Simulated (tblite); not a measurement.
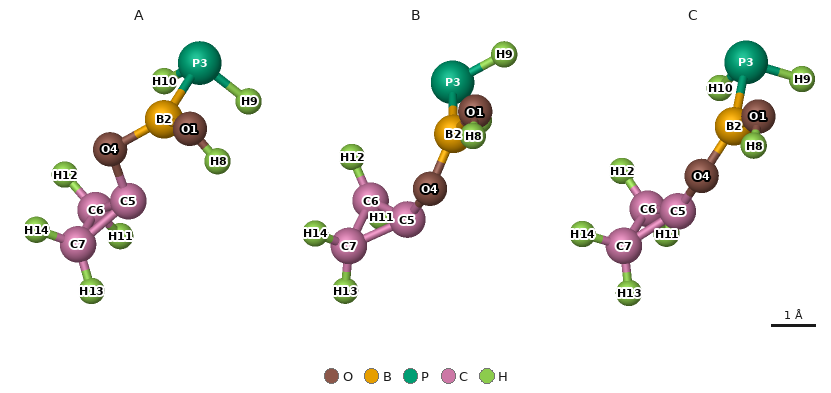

3 geometries from one relaxation of C$_{3}$H$_{7}$BO$_{2}$P (multiplicity 2), in shuffled order. The picture is a ball-and-stick view, seen from a free direction.

Level of theory: GFN2-xTB geometry optimisation, gas phase (tblite 0.8.0). 

Order the frames from highest to lowest energy.

Answer. A, C, B. They are steps 0, 34, 107, at +51.4 kcal/mol, +5.70 kcal/mol relative to the last. The largest move after the best rigid fit is that of O4, 1.37 Å. Largest moves by element: O 1.37 Å, H 1.26 Å, P 0.83 Å, B 0.44 Å, C 0.43 Å. Some distances before and after: O1–B2 1.476 → 1.347 Å, B2–O4 1.460 → 1.363 Å, P3–H10 1.464 → 1.382 Å, P3–H9 1.454 → 1.379 Å. Among the angles between lasting bonds that change: B2–O4–C5 105.1° → 127.3°, O4–C5–C6 110.0° → 130.6°, O4–C5–C7 110.7° → 128.4°. Groups turn about O1–B2 by about 90°, B2–O4 by about 85°, O4–C5 by about 80°. After 107 geometry steps the energy has fallen by 51.4 kcal/mol.

The GFN2-xTB geometry optimisation behind this (14 atoms in its input) took 0.65 s of wall time on one thread of Arm Neoverse V1, with a peak memory of 0.17 GiB. The host was shared, so the time is rough.
